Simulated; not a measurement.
**What other settings do to the phonons of TiGe (model cell, started as NiAs type)**

Which inputs matter for the phonons of TiGe (model cell, started as NiAs type), and which break the run?

Main program and level: unnamed code; DFT PBEsol, scalar-relativistic, plane waves, PAW.

The structure was built from a prototype and need not be the compound's stable phase.

## Step 1: Starting point

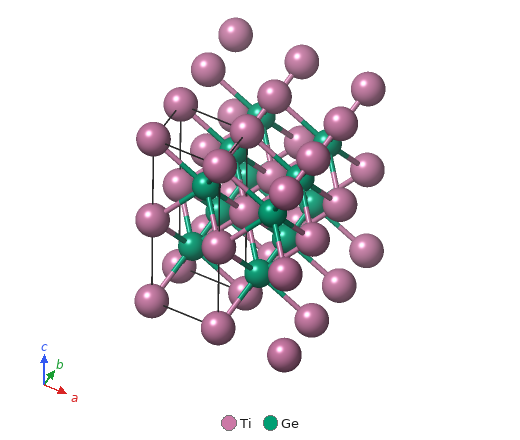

The cell as given, slightly off an axis (titanium pink, germanium teal). 2×3×1 cells are drawn. Bonds to atoms that aren't drawn are left out. Some periodic images of atoms are drawn too.

## Step 2: Linear response at the zone centre

The cell comes from relaxations at this level that are not shown. The zone centre comes first: it holds the modes that light can see, as far as symmetry allows. No field response is asked, since the mesh shows no gap.

input.yaml

```yaml
crystal:
  lattice:
    - [3.5362769215, -2.8566e-06, 0.0]
    - [-1.7681359868, 3.0625070772, 0.0]
    - [0.0, 0.0, 6.4169503469]
  atoms:
    - { symbol: Ti, position: [0.0, 0.0, 0.0] }
    - { symbol: Ti, position: [0.0, 0.0, 0.5] }
    - { symbol: Ge, position: [0.3333333333, 0.6666666667, 0.25] }
    - { symbol: Ge, position: [0.6666666667, 0.3333333333, 0.75] }
kpoints:
  mp_grid: { grid: [12, 12, 6] }
hamiltonian:
  xc: pbesol
scf:
  occupations: { method: methfessel_paxton, width: 0.15 }
output:
  eigenvalues: true
phonons:
  method: dfpt
```

The run is started by

```
> dft run input.yaml --threads 4 --pin off --max-ram 7168MiB --backend cpu --events-out ev --progress --plain --runs-dir out
```

Numbers of over 12 decimals in the logs are rounded to 6 here.

The log of the run:

```text
Engine: dft, aarch64-unknown-linux-gnu
Pseudopotentials: kind: paw
Pseudopotential: Ti, paw, valence charge 12, recommended cutoff 420 eV (normal), Ti.paw
Pseudopotential: Ge, paw, valence charge 14, recommended cutoff 420 eV (normal), Ge.paw
Functional definition: PBEsol
  exchange = pbesol_x
  correlation = pbesol_c
Crystal: 4 atoms, lattice volume = 69.495 Å³
Basis set: ecut = 420 eV, 1335 PW (Γ), exchange–correlation on 48×48×96 points (8 copies of the dense FFT grid, shifted against one another)
Bands: 32, of which v1, the nominal top of the filled ones, is band 26 counted from 1 (25 counted from 0)
Symmetry: 24 space group operations
k-points: 242 of 864 (irreducible under 2 space group operations, time reversal used)
Non-local potential: Ti, projectors of the file, l = 0: 3, l = 1: 2, l = 2: 3, l = 3: 1
Non-local potential: Ge, projectors of the file, l = 0: 2, l = 1: 2, l = 2: 3, l = 3: 1
PAW form: soft (Blöchl's): semilocal exchange-correlation on the pseudo side does not see the compensation charge
PAW frozen core: Ti, regenerated for the run's functional, and the local potential with it (the file was generated under x = pbe(κ = 0.804, μ = 0.219515), c = pbe(β = 0.066725))
PAW frozen core: Ge, regenerated for the run's functional, and the local potential with it (the file was generated under x = pbe(κ = 0.804, μ = 0.219515), c = pbe(β = 0.066725))
PAW one-centre angular grid: Ti, 590 points (default); XC on 64 Gauss nodes
PAW one-centre angular grid: Ge, 590 points (default); XC on 64 Gauss nodes
Initial density: superposition of atomic densities (neutral atoms: chi_scale 0, normalization atom), corrected by the library's trained network
Initial wavefunctions: pseudopotential atomic-orbital guess
Functional: x = pbesol(κ = 0.804, μ = 0.123457), c = pbesol(β = 0.046)
SCF iter   1: F=—  HF=-13456.670828 eV  |F-HF|=—  |Δ(HF+E_count)|=         —  Δρ=9.54e-3  dr2=7.55e-2  ethr=1.77e-3  ⟨swp⟩=5.1  Hψ=26012  notcnv=0
preconditioner: auto → Kerker (q_TF=auto, 2.600 Å⁻¹)  [metal: Δε(μ)=0.015 eV  Ē_g=16.329 eV  σ=0.150 eV  W_gap=0.08  n_scr=22 (ndim 8)  ℏωp=26.7 eV  f_vac=0.000  D(μ)=1.65/eV (n_scr^D=10)]
SCF iter   2: F=—  HF=-13456.656962 eV  |F-HF|=—  |Δ(HF+E_count)|=   1.39e-2  S|Δr|=    0.00e0  Δρ=4.17e-3  dr2=1.54e-2  ethr=1.45e-4  ⟨swp⟩=2.0  Hψ=10854  notcnv=0  defer=64
SCF iter   3: F=—  HF=-13456.653651 eV  |F-HF|=—  |Δ(HF+E_count)|=   3.31e-3  S|Δr|=    0.00e0  Δρ=1.33e-3  dr2=1.90e-3  ethr=2.95e-5  ⟨swp⟩=2.0  Hψ=9243  notcnv=0  defer=64
SCF iter   4: F=—  HF=-13456.653122 eV  |F-HF|=—  |Δ(HF+E_count)|=   5.29e-4  S|Δr|=    0.00e0  Δρ=4.25e-4  dr2=1.39e-4  ethr=3.65e-6  ⟨swp⟩=2.0  Hψ=12044  notcnv=0  defer=64
SCF iter   5: F=—  HF=-13456.653024 eV  |F-HF|=—  |Δ(HF+E_count)|=   9.80e-5  S|Δr|=    0.00e0  Δρ=1.80e-4  dr2=2.06e-5  ethr=2.68e-7  ⟨swp⟩=2.0  Hψ=12043  notcnv=0  defer=64
SCF iter   6: F=—  HF=-13456.653021 eV  |F-HF|=—  |Δ(HF+E_count)|=   2.79e-6  S|Δr|=    0.00e0  Δρ=4.91e-5  dr2=9.85e-7  ethr=3.96e-8  ⟨swp⟩=2.0  Hψ=12044  notcnv=0  defer=64
SCF iter   7: F=—  HF=-13456.653020 eV  |F-HF|=—  |Δ(HF+E_count)|=   1.10e-6  S|Δr|=    0.00e0  Δρ=7.18e-6  dr2=2.48e-8  ethr=1.89e-9  ⟨swp⟩=2.0  Hψ=11928  notcnv=0  defer=64
SCF iter   8: F=—  HF=-13456.653020 eV  |F-HF|=—  |Δ(HF+E_count)|=   9.40e-9  S|Δr|=    0.00e0  Δρ=1.60e-6  dr2=1.93e-9  ethr=4.78e-11  ⟨swp⟩=2.0  Hψ=12525  notcnv=0  defer=64
SCF iter   9: F=—  HF=-13456.653020 eV  |F-HF|=—  |Δ(HF+E_count)|=  3.35e-10  S|Δr|=    0.00e0  Δρ=3.56e-7  dr2=1.21e-10  ethr=3.72e-12  ⟨swp⟩=2.5  Hψ=13738  notcnv=0  defer=64
SCF iter  10: F=-13456.653020 eV  HF=-13456.653020 eV  |F-HF|=0.00e0  |Δ(HF+E_count)|=  1.64e-11  S|Δr|=    0.00e0  Δρ=8.20e-8  dr2=6.34e-12  ethr=1.00e-12  ⟨swp⟩=6.1  Hψ=31002  notcnv=0
SCF 1 converged in 10 iterations: F = -13456.653020 eV  dr2 = 6.34e-12
  greatest PAW one-centre occupation: 0.999 electrons in one spin orbital (limit 2), on the Ti atom at site 1 (counted from 0), in its partial waves of l = 0
DFPT response loops at Γ: preconditioner auto → Kerker (q_TF=auto, 2.600 Å⁻¹) (partly filled bands, converged f_vac=0.000); β = 1.00, the filter's whole step (`scf.mixing.beta` (0.50) is not read by the response loops under this deck's `scf.mixing.preconditioner`; to damp them name `kerker` or `kerker_dos`, under which they read `scf.mixing.beta`, and type it under 1.00, their step now; both keys bind the ground state too); Broyden in place of MSR1
SCF converged after 10 iterations
Stability not checked: this state was not tested for a lower state beside it, because cold or Methfessel-Paxton smearing, or corrected tetrahedra, fill the levels in a way that the test cannot read (fill_not_monotonic; see scf.lower_state_search)
Free energy (F): -13456.653020 eV
Harris-Foulkes:  -13456.653020 eV  (|F-HF|=0.00e0)
Internal energy: -13456.656917 eV  (E = F + TS)
E sigma→0 (E₀):  -13456.653994 eV
Entropy (-TS):   0.003896 eV (0.974 meV/atom)
Fermi energy:    12.239403 eV
Step filling:    the computed levels leave a gap of 0.0064 eV = 0.0 smearing widths at the electron count; against every level under it full and every level over it empty, smearing changes F+E_penalty+E_count by +1.448 meV and its σ→0 estimate by +0.473 meV
--- Per-component energies (eV) ---
  E_band       = -518.757690
  E_kinetic    = 770.567023
  E_local      = -5988.456154  (includes V_loc(G=0)·N_el)
  E_nonlocal   = 858.298133
  E_hartree    = 2591.048542
  E_xc         = -346.069873
  E_vxc        = -376.014269  (∫ρ·V_xc dr)
  E_paw        = -6001.885497  (= ΣΔE_a)
  E_vpaw       = -965.250341  (= ΣTr[D̂ρ^β])
  E_aug_tail   = 0.000772  (compensation charges beyond the density's cutoff)
  E_ewald      = -5342.274504
  E_core_change = 2.114641  (= ΣΔE_core)
  E_smearing   = 0.003896  (= −TS)
  E_closure    = -0.000000  (closes the sum)
  Σ components = -13456.653020   (vs F -13456.653020, Δ=0.00e0)
--- Band table (eV; the first three rows and the last of 242) ---
  k-point 0: bands = [... 22 lower, 11.0236, 11.3066, 12.6569, 12.6569, 12.7576, 12.7576, 13.9480, 13.9480, ... 2 higher]
  k-point 1: bands = [... 22 lower, 11.1043, 11.1630, 12.5043, 12.5043, 12.8110, 12.8110, 13.7886, 13.7886, ... 2 higher]
  k-point 2: bands = [... 22 lower, 11.3391, 11.3391, 12.1300, 12.1300, 12.9647, 12.9647, 13.4896, 13.4896, ... 2 higher]
  k-point 241: bands = [... 22 lower, 10.3600, 10.3600, 10.6790, 10.6790, 12.5901, 12.5901, 14.0519, 14.0519, ... 2 higher]
--- Phonons (Γ-DFPT): 4 representative perturbations + reference, on 242 of 864 k-points (Σ response iterations 13) ---
  k mesh reduced under 2 symmetry operations, with k and −k counted as one. Each operation leaves every solved perturbation unchanged. A smaller set is not used because it would not reduce the number of displacements times k-points to solve
  ASR residual: 8.798e-5 → 0.000e0 eV/Å²; symmetrization residual: 2.105e-4 eV/Å²
  ASR residual per site (eV/Å²): 8.80e-5 8.80e-5 1.36e-5 1.36e-5
  Γ frequencies (cm⁻¹): 0.00 0.00 0.00 156.10 156.10 212.10 212.10 220.59 232.45 232.45 259.19 319.49
  non-analytic LO–TO correction: not included (Born effective charges unavailable; polar crystals: no LO–TO splitting at Γ)
```

The job ended after 73 s (4 threads of Arm Neoverse V2, shared host; peak memory 2.1 GiB).

In the SCF lines HF is the Harris–Foulkes energy and dr2 the Hartree energy of the density residual, in eV; the loop may stop once dr2 is under the threshold and the program's other checks hold. Hψ counts applications of the Hamiltonian.

This step gave:

```
volume per atom                                         : 17.37 Å³
gap on the k-mesh                                       : 0 eV
sum-rule residual before enforcement                    : 8.80e-5 eV/Å²
point group                                             : 6/mmm
highest optical mode at the zone centre (no LO-TO term) : 319.5 cm⁻¹
lowest optical zone-centre mode                         : 156.1 cm⁻¹
```

Patterns of degenerate modes are one choice out of their space. Modes at Γ, with each element's share of the kinetic energy:

| mode | frequency (cm⁻¹) | symmetry | Ti % | Ge % |
| --- | --- | --- | --- | --- |
| 1 | 0.0 | acoustic | 40 | 60 |
| 2 | 0.0 | acoustic | 40 | 60 |
| 3 | 0.0 | acoustic | 40 | 60 |
| 4 | 156.1 | E2g | 0 | 100 |
| 5 | 156.1 | E2g | 0 | 100 |
| 6 | 212.1 | E2u | 100 | 0 |
| 7 | 212.1 | E2u | 100 | 0 |
| 8 | 220.6 | B1g | 0 | 100 |
| 9 | 232.4 | E1u | 60 | 40 |
| 10 | 232.4 | E1u | 60 | 40 |
| 11 | 259.2 | B2u | 100 | 0 |
| 12 | 319.5 | A2u | 60 | 40 |

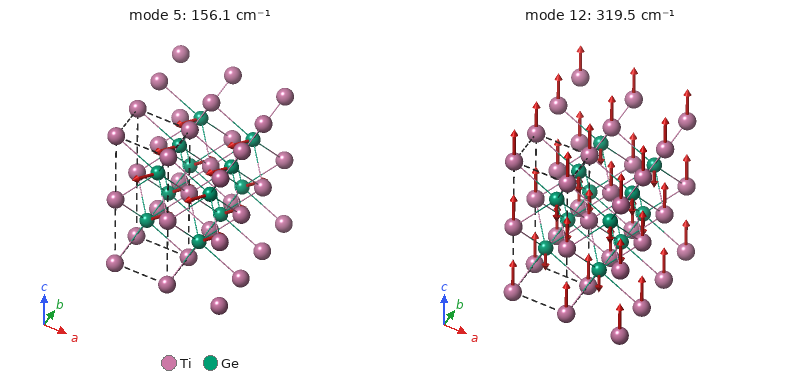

Displacement patterns of modes 5 and 12 at Γ; arrows are exaggerated. Bonds to atoms that aren't drawn are left out. 2×3×1 cells are drawn. Some periodic images of atoms are drawn too.

Before it was imposed, the acoustic sum rule was missed by 8.8e-5 eV/Å². Small misses are needed for a sound result but don't prove that mesh and cutoff are converged. The lowest optical mode is real, 156 cm⁻¹.

## Step 3: Phonons on a q mesh

The mesh has a single point along some directions, so zone-edge points there are not solved. Linear response on a 3×3×1 q mesh gives force constants as far as a supercell of that size would.

Edit input.yaml of step 2 so:

```diff
@@ -20 +20,9 @@
   method: dfpt
+  qmesh: [3, 3, 1]
+  temperatures: { t_max: 1000, t_step: 50 }
+  qpath:
+    path:
+      - [[0.0, 0.0, 0.0], [0.5, 0.0, 0.0], [0.33333333, 0.33333333, 0.0], [0.0, 0.0, 0.0], [0.0, 0.0, 0.5], [0.5, 0.0, 0.5], [0.33333333, 0.33333333, 0.5], [0.0, 0.0, 0.5]]
+      - [[0.5, 0.0, 0.5], [0.5, 0.0, 0.0]]
+      - [[0.33333333, 0.33333333, 0.5], [0.33333333, 0.33333333, 0.0]]
+    npoints: 10
```

The log of the run:

```text
[...]
Crystal: 4 atoms, lattice volume = 69.495 Å³
Basis set: ecut = 420 eV, 1335 PW (Γ), exchange–correlation on 48×48×96 points (8 copies of the dense FFT grid, shifted against one another)
Bands: 32, of which v1, the nominal top of the filled ones, is band 26 counted from 1 (25 counted from 0)
Symmetry: 24 space group operations
k-points: 76 of 864
[...]
SCF iter   1: F=—  HF=-13456.670839 eV  |F-HF|=—  |Δ(HF+E_count)|=         —  Δρ=9.54e-3  dr2=7.55e-2  ethr=1.77e-3  ⟨swp⟩=5.1  Hψ=8231  notcnv=0
[...]
SCF iter  10: F=-13456.653020 eV  HF=-13456.653020 eV  |F-HF|=3.64e-12  |Δ(HF+E_count)|=  2.36e-11  S|Δr|=    0.00e0  Δρ=8.67e-8  dr2=7.08e-12  ethr=1.00e-12  ⟨swp⟩=6.1  Hψ=9730  notcnv=0
SCF 1 converged in 10 iterations: F = -13456.653020 eV  dr2 = 7.08e-12
[...]
phonons: the bands overlap, so this run is a metal and interpolates without the dipole-dipole term. If the crystal is really an insulator or semiconductor, its LO-TO splitting is missing
NSCF: frozen V_eff on 76 k-points
[...]
DFPT response loops at q = (0, 0, 0) (fractional): preconditioner auto → Kerker (q_TF=auto, 2.600 Å⁻¹) (partly filled bands, converged f_vac=0.000); β = 1.00, the filter's whole step (`scf.mixing.beta` (0.50) is not read by the response loops under this deck's `scf.mixing.preconditioner`; to damp them name `kerker` or `kerker_dos`, under which they read `scf.mixing.beta`, and type it under 1.00, their step now; both keys bind the ground state too); Broyden in place of MSR1
[...]
SCF converged after 10 iterations
[...]
Free energy (F): -13456.653020 eV
[...]
Internal energy: -13456.656917 eV  (E = F + TS)
E sigma→0 (E₀):  -13456.653994 eV
Entropy (-TS):   0.003896 eV (0.974 meV/atom)
Fermi energy:    12.239403 eV
[...]
--- Band table (eV; the first three rows and the last of 76) ---
  k-point 0: bands = [... 22 lower, 11.0236, 11.3066, 12.6569, 12.6569, 12.7576, 12.7576, 13.9480, 13.9480, ... 2 higher]
  k-point 1: bands = [... 22 lower, 11.1043, 11.1630, 12.5043, 12.5043, 12.8110, 12.8110, 13.7886, 13.7886, ... 2 higher]
  k-point 2: bands = [... 22 lower, 11.3391, 11.3391, 12.1300, 12.1300, 12.9647, 12.9647, 13.4896, 13.4896, ... 2 higher]
  k-point 75: bands = [... 22 lower, 9.6564, 9.6564, 10.5686, 10.5686, 12.7147, 12.7147, 14.0404, 14.0404, ... 2 higher]
--- Phonons (Γ-DFPT): 4 representative perturbations + reference (Σ response iterations 13) ---
  ASR residual: 2.177e-5 → 0.000e0 eV/Å²; symmetrization residual: 8.677e-6 eV/Å²
  ASR residual per site (eV/Å²): 2.18e-5 2.18e-5 1.79e-5 1.79e-5
[...]
--- Phonons (arbitrary-q DFPT): 3 irreducible q on the 3×3×1 mesh ---
  q = [0.0000, 0.0000, 0.0000] (star 1, of the zone-centre solve; hermiticity 8.10e-7, symmetrization 3.64e-7): -0.00 0.00 0.00 156.10 156.10 212.10 212.10 220.59 232.45 232.45 259.19 319.49
  q = [0.0000, 0.3333, 0.0000] (star 6, 6 solved perturbations in 3660 linear systems a pass and spin channel, the states on 864 of 864 k-point pairs; hermiticity 2.13e-6, symmetrization 7.39e-7): 80.73 117.55 126.29 165.67 166.04 166.22 206.01 251.87 254.26 264.36 271.75 304.98
[...]
sum rule: each row above includes the acoustic sum rule's correction from the zone centre's row sums; it moved no ω² by more than (0.35 cm⁻¹)²
  mesh force constants: q→R imaginary residual 0.00e0; ASR residual 2.177e-5 → 0.000e0 eV/Å²; symmetrization residual 1.066e-14 eV/Å²
  interpolated dispersion: 93 rows × 12 modes
  density of states and harmonic sums: on the 21×21×10 q-mesh, interpolated from the force constants of a 3×3×1 supercell (no non-analytic term)
  largest difference from the sums on the solved wave vectors: F 7.35e-2 eV, S 1.02e-4 and C_V 2.87e-5 eV/K
  zero-point energy: 0.146524 eV/cell   skipped modes (ω ≤ 0): 3   left out of the sums: 5.67e-5 of the cell's modes: C_V's classical limit lies that fraction below 3 k_B per atom; for a crystal, a wire or a layer, F and S can be off by more, and a phonons.interpolated_qmesh denser along its periods is the remedy for the sampling
```

The job ended after 7.6 min (4 threads; peak memory 4.1 GiB).

This step gave:

- sum-rule residual before enforcement: 2.18e-5 eV/Å²
- lowest mode on the q mesh (acoustic modes at Γ apart): 80.73 cm⁻¹
- highest frequency at a solved wavevector (no LO-TO term at Γ): 319.5 cm⁻¹

Frequencies (cm⁻¹) solved at each irreducible wavevector; negative means imaginary. Frequencies by wavevector, by row:

| q in reciprocal lattice units | star | mode 1 | mode 2 | mode 3 | mode 4 | mode 10 | mode 11 | mode 12 |
| --- | --- | --- | --- | --- | --- | --- | --- | --- |
| 0 0 0 | 1 | 0 | 0 | 0 | 156.1 | 232.4 | 259.2 | 319.5 |
| 0 0.3333 0 | 6 | 80.7 | 117.5 | 126.3 | 165.7 | 264.4 | 271.8 | 305 |
| 0.3333 0.3333 0 | 2 | 104 | 122.8 | 122.8 | 152.8 | 268.7 | 276.9 | 276.9 |

Symmetry leaves 3 wavevectors to solve. The lowest mode among them, the acoustic zeros apart, lies at q = (0, 0.333, 0) and is real, 80.7 cm⁻¹.

## Step 4: Test: Fermi-Dirac smearing 1 eV

The change under test: Fermi-Dirac smearing 1 eV. Smearing changes how the states near the Fermi level or the gap screen a displacement. Against the base run the input also has a 2×2×1 q mesh and a cap on SCF iterations.

Edit input.yaml of step 3 so:

```diff
@@ -15,3 +15,4 @@
 scf:
-  occupations: { method: methfessel_paxton, width: 0.15 }
+  occupations: { method: fermi_dirac, width: 1.0 }
+  max_iter: 100
 output:
@@ -20,3 +21,3 @@
   method: dfpt
-  qmesh: [3, 3, 1]
+  qmesh: [2, 2, 1]
   temperatures: { t_max: 1000, t_step: 50 }
```

The log of the run:

```text
band count auto-derived: 45 (N_el = 52.0; filled up to band 26; 32 by the electrons, moments and atoms)
Engine: dft, aarch64-unknown-linux-gnu
Pseudopotentials: kind: paw
Pseudopotential: Ti, paw, valence charge 12, recommended cutoff 420 eV (normal), Ti.paw
Pseudopotential: Ge, paw, valence charge 14, recommended cutoff 420 eV (normal), Ge.paw
Functional definition: PBEsol
  exchange = pbesol_x
  correlation = pbesol_c
Crystal: 4 atoms, lattice volume = 69.495 Å³
Basis set: ecut = 420 eV, 1335 PW (Γ), exchange–correlation on 48×48×96 points (8 copies of the dense FFT grid, shifted against one another)
Bands: 45, of which v1, the nominal top of the filled ones, is band 26 counted from 1 (25 counted from 0)
Symmetry: 24 space group operations
k-points: 76 of 864
Non-local potential: Ti, projectors of the file, l = 0: 3, l = 1: 2, l = 2: 3, l = 3: 1
Non-local potential: Ge, projectors of the file, l = 0: 2, l = 1: 2, l = 2: 3, l = 3: 1
PAW form: soft (Blöchl's): semilocal exchange-correlation on the pseudo side does not see the compensation charge
PAW frozen core: Ti, regenerated for the run's functional, and the local potential with it (the file was generated under x = pbe(κ = 0.804, μ = 0.219515), c = pbe(β = 0.066725))
PAW frozen core: Ge, regenerated for the run's functional, and the local potential with it (the file was generated under x = pbe(κ = 0.804, μ = 0.219515), c = pbe(β = 0.066725))
PAW one-centre angular grid: Ti, 590 points (default); XC on 64 Gauss nodes
PAW one-centre angular grid: Ge, 590 points (default); XC on 64 Gauss nodes
Initial density: superposition of atomic densities (neutral atoms: chi_scale 0, normalization atom), corrected by the library's trained network
Initial wavefunctions: pseudopotential atomic-orbital guess
Functional: x = pbesol(κ = 0.804, μ = 0.123457), c = pbesol(β = 0.046)
SCF iter   1: F=—  HF=-13461.985663 eV  |F-HF|=—  |Δ(HF+E_count)|=         —  Δρ=3.24e-2  dr2=9.70e-1  ethr=1.77e-3  ⟨swp⟩=6.7  Hψ=14144  notcnv=0
preconditioner: auto → Kerker (q_TF=auto, 2.600 Å⁻¹)  [metal: Δε(μ)=0.021 eV  Ē_g=21.425 eV  σ=1.000 eV  W_gap=0.01  n_scr=22 (ndim 8)  ℏωp=26.7 eV  f_vac=0.000  D(μ)=3.35/eV (n_scr^D=36)]
SCF iter   2: F=—  HF=-13461.866635 eV  |F-HF|=—  |Δ(HF+E_count)|=   1.19e-1  Δρ=1.81e-2  dr2=3.30e-1  ethr=1.77e-3  ⟨swp⟩=1.0  Hψ=4028  notcnv=0
SCF iter   3: F=—  HF=-13461.805240 eV  |F-HF|=—  |Δ(HF+E_count)|=   6.14e-2  Δρ=2.94e-3  dr2=1.01e-2  ethr=6.35e-4  ⟨swp⟩=1.1  Hψ=3431  notcnv=0
SCF iter   4: F=—  HF=-13461.803823 eV  |F-HF|=—  |Δ(HF+E_count)|=   1.42e-3  Δρ=8.14e-4  dr2=2.61e-4  ethr=1.95e-5  ⟨swp⟩=2.2  Hψ=4630  notcnv=0
SCF iter   5: F=—  HF=-13461.803491 eV  |F-HF|=—  |Δ(HF+E_count)|=   3.32e-4  Δρ=3.45e-4  dr2=5.78e-5  ethr=5.01e-7  ⟨swp⟩=2.1  Hψ=4960  notcnv=0
SCF iter   6: F=—  HF=-13461.803483 eV  |F-HF|=—  |Δ(HF+E_count)|=   8.40e-6  Δρ=7.00e-5  dr2=4.86e-6  ethr=1.11e-7  ⟨swp⟩=2.8  Hψ=5095  notcnv=0
SCF iter   7: F=—  HF=-13461.803483 eV  |F-HF|=—  |Δ(HF+E_count)|=   1.12e-7  Δρ=1.07e-5  dr2=7.33e-8  ethr=9.35e-9  ⟨swp⟩=2.8  Hψ=5532  notcnv=0
SCF iter   8: F=—  HF=-13461.803483 eV  |F-HF|=—  |Δ(HF+E_count)|=   8.22e-9  Δρ=2.51e-6  dr2=4.84e-9  ethr=1.41e-10  ⟨swp⟩=2.3  Hψ=6130  notcnv=0
SCF iter   9: F=—  HF=-13461.803483 eV  |F-HF|=—  |Δ(HF+E_count)|=  5.88e-10  Δρ=5.93e-7  dr2=2.52e-10  ethr=9.31e-12  ⟨swp⟩=1.1  Hψ=3448  notcnv=0
SCF iter  10: F=—  HF=-13461.803483 eV  |F-HF|=—  |Δ(HF+E_count)|=  1.64e-11  Δρ=2.13e-7  dr2=4.52e-11  ethr=1.00e-12  ⟨swp⟩=1.1  Hψ=3562  notcnv=0
SCF iter  11: F=-13461.803483 eV  HF=-13461.803483 eV  |F-HF|=1.82e-12  |Δ(HF+E_count)|=  1.82e-12  Δρ=4.88e-8  dr2=1.88e-12  ethr=1.00e-12  ⟨swp⟩=4.6  Hψ=11682  notcnv=0
the search or the solves at the SCF's close seem to have found levels that the self-consistency loop had missed (the run counts 1). By its estimate they hold 1.05e-8 electrons. The energies and the density leave them out; if the run goes on with those levels, later outputs use occupations computed again with them
SCF 1 converged in 11 iterations: F = -13461.803483 eV  dr2 = 1.88e-12
[...]
phonons: the bands overlap, so this run is a metal and interpolates without the dipole-dipole term. If the crystal is really an insulator or semiconductor, its LO-TO splitting is missing
NSCF: frozen V_eff on 76 k-points
NSCF: frozen V_eff on 436 k-points
DFPT response loops at q = (0, 0, 0) (fractional): preconditioner auto → Kerker (q_TF=auto, 2.600 Å⁻¹) (partly filled bands, converged f_vac=0.000); β = 1.00, the filter's whole step (`scf.mixing.beta` (0.50) is not read by the response loops under this deck's `scf.mixing.preconditioner`; to damp them name `kerker` or `kerker_dos`, under which they read `scf.mixing.beta`, and type it under 1.00, their step now; both keys bind the ground state too); Broyden in place of MSR1
```

It took 60 s on 4 threads; peak memory 2.7 GiB.

The run was cut off at the time limit after its SCF cycle had converged; no result of it is taken.

The program's message: “Warning: RAYON”

The fault put into the input: a smearing of electronvolts.

(Part 1 of 2 ends here.)

[Logs are printed without paths, hosts, clocks, repeated set-up lines and the standing remarks that a program may print on its own settings, such as how far it seeks lower states.]

[Hosts, paths, dates, database ids (printed as entryN), source tags and the programs' standing remarks are cut or masked in the printed files.]
